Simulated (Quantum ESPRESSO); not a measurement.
# Band gap under strain: F-GeGe-F chair monolayer

Runs of an F-GeGe-F chair monolayer, by PBE in Quantum ESPRESSO; each point is a run of its own.

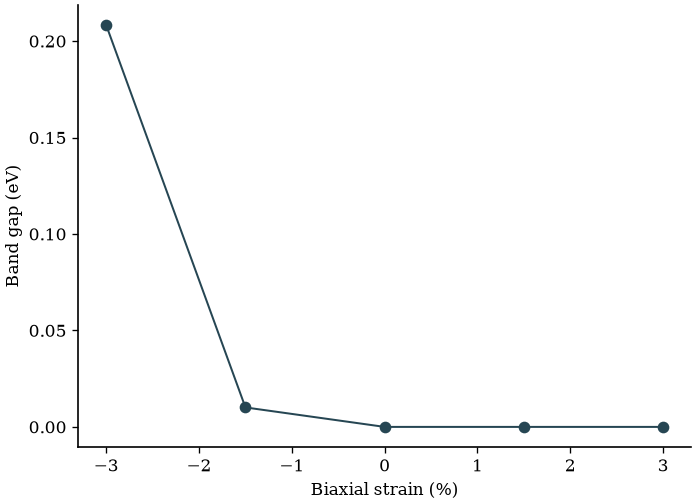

The gap is 0.00 eV in the starting cell, from which the strain counts, 0.21 eV at −3 % and 0.00 eV at +3 %. The gaps are taken between the mesh's k-points, so a finer mesh can make them a little smaller.

Unless a measurement is named, the values are calculated.

Cost of the run (Quantum ESPRESSO, whole script of 5 runs, PBE, GeF, k-mesh 12×12×1, cutoff 40 Ry): 3.9 min of wall time on 4 MPI ranks of Arm Neoverse V1, shared host.

[This study's Quantum ESPRESSO runs used version 7.5.]
